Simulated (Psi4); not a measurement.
Energy and gradient calculation, with input and output: CSe

CSe, SMILES [C][Se], computed with TPSS/cc-pVTZ, RKS (Psi4 1.11).

A bond length was changed on purpose from its optimised value.

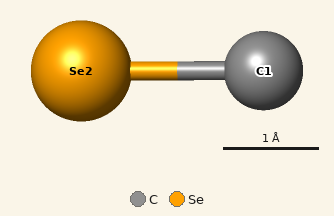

**Figure 1.** The structure (ball-and-stick view, seen on its broad side; atoms are numbered from 1 in the order of the input).

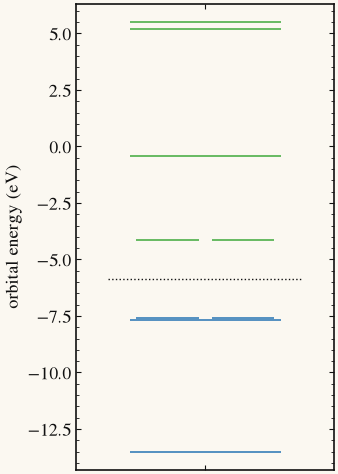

**Figure 2.** Orbital energies near the frontier; the dotted line parts filled from empty levels, and levels within 0.02 eV of each other stand side by side. Highest filled −7.58 eV, lowest empty −4.15 eV, 3.43 eV apart.

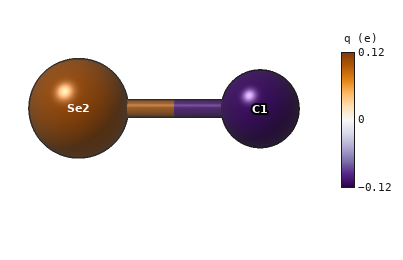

**Figure 3.** Mulliken charges, as the colour of each atom (ball-and-stick view, seen on its broad side; atoms are numbered from 1 in the order of the input). By element: C −0.11 and Se +0.11 e.

The input that produced these results follows, with the program's output.

The input (job.py):
```python
import psi4

psi4.set_memory('2200 MB')
psi4.set_num_threads(1)
psi4.core.set_output_file('run.log', False)

with open('cse.xyz') as f:
    atoms = ''.join(f.readlines()[2:])
geom = psi4.geometry('0 1\n' + atoms + 'symmetry c1')

psi4.set_options({
    'puream': True,
    'e_convergence': 1e-09,
    'd_convergence': 1e-08,
    'scf_type': 'pk',
    'dft_radial_points': 99,
    'dft_spherical_points': 590,
})

E, wfn = psi4.gradient('tpss/cc-pVTZ', return_wfn=True)
psi4.oeprop(wfn, 'WIBERG_LOWDIN_INDICES', 'MAYER_INDICES', 'MULLIKEN_CHARGES')
print('gradient / Eh bohr^-1')
print(E.np.round(6))
print(f'energy = {wfn.energy():.10f} Eh')
for k, v in sorted(psi4.core.scalar_variables().items()):
    print(f'{k:45s} {v:18.10f}')
```

File cse.xyz:
```
2
CSe
C      0.000000     0.000000    -0.259220
Se     0.000000     0.000000     1.662780
```

Launched with:
```bash
python job.py
```

Output:
```
gradient() will perform analytic gradient computation.

   => Loading Basis Set <=

    Name: CC-PVTZ
    Role: ORBITAL
    Keyword: BASIS

         ---------------------------------------------------------
                                   SCF
                              RKS Reference
                        1 Threads,   2098 MiB Core
         ---------------------------------------------------------

  ==> Geometry <==

    Molecular point group: c1
    Full point group: C_inf_v

    Geometry (in Angstrom), charge = 0, multiplicity = 1:

       Center              X                  Y                   Z               Mass
    ------------   -----------------  -----------------  -----------------  -----------------
         C            0.000000000000     0.000000000000    -1.671076667085    12.000000000000
         SE           0.000000000000     0.000000000000     0.250923332915    79.916521800000

  Running in c1 symmetry.

  Rotational constants: A = ************  B =      0.43739  C =      0.43739 [cm^-1]
  Rotational constants: A = ************  B =  13112.52094  C =  13112.52094 [MHz]
  Nuclear repulsion =   56.166571788074926

  Charge       = 0
  Multiplicity = 1
  Electrons    = 40
  Nalpha       = 20
  Nbeta        = 20

  ==> Algorithm <==

  SCF Algorithm Type is PK.
  DIIS enabled.
  MOM disabled.
  Fractional occupation disabled.
  Guess Type is SAD.
  Energy threshold   = 1.00e-09
  Density threshold  = 1.00e-08
  Integral threshold = 1.00e-12

  ==> Primary Basis <==

  Basis Set: CC-PVTZ
    Blend: CC-PVTZ
    Number of shells: 25
    Number of basis functions: 73
    Number of Cartesian functions: 84
    Spherical Harmonics?: true
    Max angular momentum: 3

  ==> DFT Potential <==

   => LibXC <=

    Version 7.1.2

   => Composite Functional: TPSS <=

    TPSS Meta-GGA XC Functional

    Deriv               =              1
    GGA                 =           TRUE
    Meta                =           TRUE

    Exchange Hybrid     =          FALSE
    MP2 Hybrid          =          FALSE

   => Exchange Functionals <=

    1.0000   XC_MGGA_X_TPSS

   => Correlation Functionals <=

    1.0000   XC_MGGA_C_TPSS

   => LibXC Density Thresholds  <==

    XC_MGGA_C_TPSS:  1.00E-15
    XC_MGGA_X_TPSS:  1.00E-15

   => Molecular Quadrature <=

    Radial Scheme          =       TREUTLER
    Pruning Scheme         =           NONE
    Nuclear Scheme         =       TREUTLER

    Blocking Scheme        =         OCTREE
    BS radius alpha        =              1
    Pruning alpha          =              1
    Radial Points          =             99
    Spherical Points       =            590
    Total Points           =         109314
    Total Blocks           =            900
    Max Points             =            256
    Max Functions          =             73
    Weights Tolerance      =       1.00E-15

  ==> Integral Setup <==

  Using in-core PK algorithm.
   Calculation information:
      Number of atoms:                   2
      Number of AO shells:              25
      Number of primitives:            145
      Number of atomic orbitals:        84
      Number of basis functions:        73

      Integral cutoff                 1.00e-12
      Number of threads:                 1

  Performing in-core PK
  Using 7298102 doubles for integral storage.
  We computed 52973 shell quartets total.
  Whereas there are 52975 unique shell quartets.

  ==> DiskJK: Disk-Based J/K Matrices <==

    J tasked:                  Yes
    K tasked:                   No
    wK tasked:                  No
    Memory [MiB]:             1024
    Schwarz Cutoff:          1E-12

  Cached 100.0% of DFT collocation blocks in 0.536 [GiB].

  Minimum eigenvalue in the overlap matrix is 3.9094432305E-03.
  Reciprocal condition number of the overlap matrix is 1.0518367980E-03.
    Using symmetric orthogonalization.

  ==> Pre-Iterations <==

  SCF Guess: Superposition of Atomic Densities via on-the-fly atomic UHF (no occupation information).

   -------------------------
    Irrep   Nso     Nmo
   -------------------------
     A         73      73
   -------------------------
    Total      73      73
   -------------------------

  ==> Iterations <==

                        Total Energy        Delta E     RMS |[F,P]|

   @RKS iter SAD: -2436.77248862538636   -2.43677e+03   0.00000e+00
   @RKS iter   1: -2438.88653882159269   -2.11405e+00   2.32968e-02 DIIS/ADIIS
   @RKS iter   2: -2436.32044953593277    2.56609e+00   3.73930e-02 DIIS/ADIIS
   @RKS iter   3: -2438.66202988221175   -2.34158e+00   1.28534e-02 DIIS/ADIIS
   @RKS iter   4: -2439.15076273252316   -4.88733e-01   1.07899e-02 DIIS/ADIIS
   @RKS iter   5: -2439.39488958462471   -2.44127e-01   6.47033e-03 DIIS/ADIIS
   @RKS iter   6: -2439.49575149296879   -1.00862e-01   3.06783e-03 DIIS/ADIIS
   @RKS iter   7: -2439.52699775323890   -3.12463e-02   3.79282e-04 DIIS/ADIIS
   @RKS iter   8: -2439.52736768120712   -3.69928e-04   1.97091e-04 DIIS/ADIIS
   @RKS iter   9: -2439.52750282284842   -1.35142e-04   1.10225e-05 DIIS
   @RKS iter  10: -2439.52750326995420   -4.47106e-07   9.71308e-07 DIIS
   @RKS iter  11: -2439.52750327272724   -2.77305e-09   1.73302e-07 DIIS
   @RKS iter  12: -2439.52750327283684   -1.09594e-10   2.56399e-08 DIIS
   @RKS iter  13: -2439.52750327283911   -2.27374e-12   9.00182e-10 DIIS
  Energy and wave function converged.

  ==> Post-Iterations <==

   Electrons on quadrature grid:
      Ntotal   =   40.0000000093 ; deviation = 9.316e-09

    Orbital Energies [Eh]
    ---------------------

    Doubly Occupied:

       1A   -452.850399     2A    -57.592236     3A    -51.661956
       4A    -51.661856     5A    -51.661856     6A    -10.134102
       7A     -7.651598     8A     -5.606645     9A     -5.606645
      10A     -5.606634    11A     -2.012711    12A     -2.012157
      13A     -2.012157    14A     -2.012062    15A     -2.012062
      16A     -0.687944    17A     -0.496414    18A     -0.282102
      19A     -0.278592    20A     -0.278592

    Virtual:

      21A     -0.152481    22A     -0.152481    23A     -0.015104
      24A      0.190503    25A      0.202822    26A      0.202822
      27A      0.210854    28A      0.265839    29A      0.265839
      30A      0.270071    31A      0.298713    32A      0.298713
      33A      0.348448    34A      0.348448    35A      0.523826
      36A      0.622971    37A      0.653205    38A      0.653205
      39A      0.820563    40A      0.820563    41A      1.070132
      42A      1.212785    43A      1.212785    44A      1.241869
      45A      1.241869    46A      1.333444    47A      1.340931
      48A      1.340931    49A      1.457474    50A      1.457474
      51A      1.467328    52A      1.467328    53A      1.548482
      54A      1.595211    55A      1.595211    56A      1.790947
      57A      1.996608    58A      1.996608    59A      2.154387
      60A      2.649232    61A      2.649232    62A      2.661854
      63A      2.704083    64A      2.704083    65A      2.843092
      66A      2.843092    67A      2.929926    68A      2.929934
      69A      3.010827    70A      3.236763    71A      3.236763
      72A      3.523342    73A      4.790981

    Final Occupation by Irrep:
              A
    DOCC [    20 ]
    NA   [    20 ]
    NB   [    20 ]

  @RKS Final Energy: -2439.52750327283911

   => Energetics <=

    Nuclear Repulsion Energy =             56.1665717880749256
    One-Electron Energy =               -3504.6492868955801896
    Two-Electron Energy =                1101.1903313109958162
    DFT Exchange-Correlation Energy =     -92.2351194763298849
    Empirical Dispersion Energy =           0.0000000000000000
    VV10 Nonlocal Energy =                  0.0000000000000000
    Total Energy =                      -2439.5275032728391125

Computation Completed

Properties will be evaluated at   0.000000,   0.000000,   0.000000 [a0]

Properties computed using the SCF density matrix

 Multipole Moments:

 ------------------------------------------------------------------------------------
     Multipole            Electronic (a.u.)      Nuclear  (a.u.)        Total (a.u.)
 ------------------------------------------------------------------------------------

 L = 1.  Multiply by 2.5417464519 to convert [e a0] to [Debye]
 Dipole X            :          0.0000000            0.0000000            0.0000000
 Dipole Y            :          0.0000000            0.0000000            0.0000000
 Dipole Z            :          3.3154691           -2.8252666            0.4902026
 Magnitude           :                                                    0.4902026

 ------------------------------------------------------------------------------------

	total time  =         16 seconds =       0.27 minutes

         ------------------------------------------------------------
                                   SCF GRAD
         ------------------------------------------------------------

  ==> Geometry <==

    Molecular point group: c1
    Full point group: C_inf_v

    Geometry (in Angstrom), charge = 0, multiplicity = 1:

       Center              X                  Y                   Z               Mass
    ------------   -----------------  -----------------  -----------------  -----------------
         C            0.000000000000     0.000000000000    -1.671076667085    12.000000000000
         SE           0.000000000000     0.000000000000     0.250923332915    79.916521800000

  Nuclear repulsion =   56.166571788074926

  ==> Basis Set <==

  Basis Set: CC-PVTZ
    Blend: CC-PVTZ
    Number of shells: 25
    Number of basis functions: 73
    Number of Cartesian functions: 84
    Spherical Harmonics?: true
    Max angular momentum: 3

  ==> DirectJKGrad: Integral-Direct SCF Gradients <==

    Gradient:                    1
    J tasked:                  Yes
    K tasked:                   No
    wK tasked:                  No
    Integrals threads:           1
    Schwarz Cutoff:          1E-12

  ==> DFT Potential <==

   => LibXC <=

    Version 7.1.2

   => Composite Functional: TPSS <=

    TPSS Meta-GGA XC Functional

    Deriv               =              1
    GGA                 =           TRUE
    Meta                =           TRUE

    Exchange Hybrid     =          FALSE
    MP2 Hybrid          =          FALSE

   => Exchange Functionals <=

    1.0000   XC_MGGA_X_TPSS

   => Correlation Functionals <=

    1.0000   XC_MGGA_C_TPSS

   => LibXC Density Thresholds  <==

    XC_MGGA_C_TPSS:  1.00E-15
    XC_MGGA_X_TPSS:  1.00E-15

   => Molecular Quadrature <=

    Radial Scheme          =       TREUTLER
    Pruning Scheme         =           NONE
    Nuclear Scheme         =       TREUTLER

    Blocking Scheme        =         OCTREE
    BS radius alpha        =              1
    Pruning alpha          =              1
    Radial Points          =             99
    Spherical Points       =            590
    Total Points           =         109314
    Total Blocks           =            900
    Max Points             =            256
    Max Functions          =             73
    Weights Tolerance      =       1.00E-15

  -Total Gradient:
     Atom            X                  Y                   Z
    ------   -----------------  -----------------  -----------------
       1        0.000000000000     0.000000000000    -0.102980656799
       2        0.000000000001    -0.000000000001     0.102977993760

	total time  =         28 seconds =       0.47 minutes

Properties will be evaluated at   0.000000,   0.000000,   0.000000 [a0]
OEProp: No title given, name of density matrix used for the following properties is 'SCF density'
  Mulliken Charges: (a.u.)
   Center  Symbol    Alpha    Beta     Spin     Total
       1     C     3.05524  3.05524  0.00000 -0.11048
       2    SE    16.94476 16.94476  0.00000  0.11048

   Total alpha = 20.00000, Total beta = 20.00000, Total charge =  0.00000

  Mayer Bond Indices:

  Irrep: 1 Size: 2 x 2

                 1                   2

    1     0.00000000000000     2.57381707482715
    2     2.57381707482715     0.00000000000000

  Atomic Valences:

 #  #
 Irrep: 1
      1:    2.573817074827152
      2:    2.573817074827152

  Wiberg Bond Indices using Orthogonal Lowdin Orbitals:

  Irrep: 1 Size: 2 x 2

                 1                   2

    1     0.00000000000000     3.13793312205583
    2     3.13793312205583     0.00000000000000

  Atomic Valences:

 #  #
 Irrep: 1
      1:    3.137933122055825
      2:    3.137933122055825
```

Standard output:
```
gradient / Eh bohr^-1
[[ 0.        0.       -0.102981]
 [ 0.       -0.        0.102978]]
energy = -2439.5275032728 Eh
CURRENT ENERGY                                  -2439.5275032728
CURRENT REFERENCE ENERGY                        -2439.5275032728
DD SOLVATION ENERGY                                 0.0000000000
DFT FUNCTIONAL TOTAL ENERGY                     -2439.5275032728
DFT TOTAL ENERGY                                -2439.5275032728
DFT VV10 ENERGY                                     0.0000000000
DFT XC ENERGY                                     -92.2351194763
GRID ELECTRONS ALPHA                               20.0000000047
GRID ELECTRONS BETA                                20.0000000047
GRID ELECTRONS TOTAL                               40.0000000093
NUCLEAR REPULSION ENERGY                           56.1665717881
ONE-ELECTRON ENERGY                             -3504.6492868956
PCM POLARIZATION ENERGY                             0.0000000000
PE ENERGY                                           0.0000000000
SCF ITERATION ENERGY                            -2439.5275032728
SCF ITERATIONS                                     13.0000000000
SCF TOTAL ENERGY                                -2439.5275032728
TWO-ELECTRON ENERGY                              1101.1903313110
XC GRID RADIAL POINTS                              99.0000000000
XC GRID SPHERICAL POINTS                          590.0000000000
XC GRID TOTAL POINTS                           109314.0000000000
```

Key numbers:

- outcome: converged
- total energy: −2439.527503 hartree
- basis functions: 73
- largest force: 5.295 eV/Å
- HOMO: −7.58 eV
- LUMO: −4.15 eV
- dipole moment: 1.25 D
- hardware: 1 thread of Intel Xeon (Granite Rapids), 64 GiB of memory available, shared host
- wall time: 45 s
- peak memory: 1.6 GiB
